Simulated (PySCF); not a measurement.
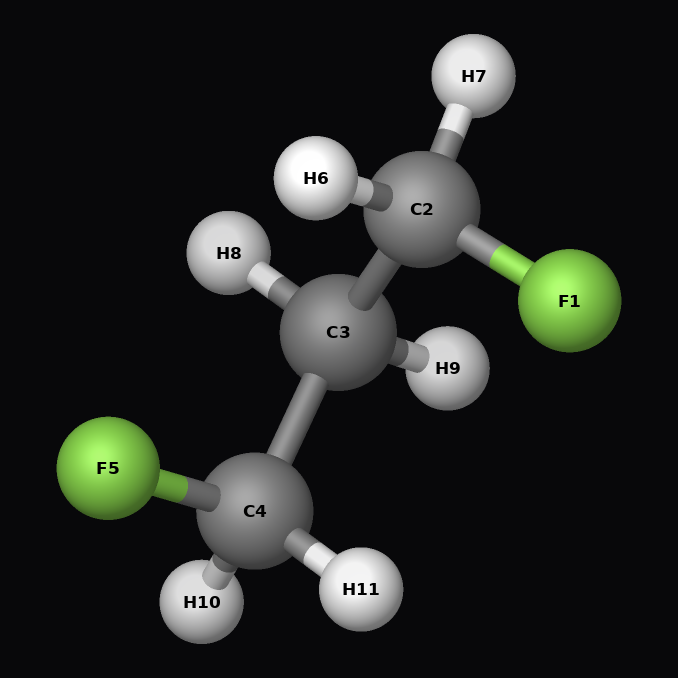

The atoms are numbered. Computed geometry: PBE0-D3(BJ)/def2-SVP optimisation. No frequency run is at hand to confirm it as a minimum.

Q: What is the geometry at C3?

A: C3 has 4 neighbours (C2 at 1.51, C4 at 1.51, H8 at 1.10, H9 at 1.10 Å); the arrangement is tetrahedral.

Q: Describe the coordination of atom 2.

A: C2 has 4 neighbours (F1 at 1.38, C3 at 1.51, H6 at 1.10, H7 at 1.10 Å); the arrangement is tetrahedral.

Q: What is the dihedral angle C2–C3–C4–F5?

A: 63° in size, that is gauche.

Time and hardware: the PBE0-D3(BJ)/def2-SVP geometry optimisation behind this (11 atoms in its input) took 11 s of wall time on one thread (processor not recorded).
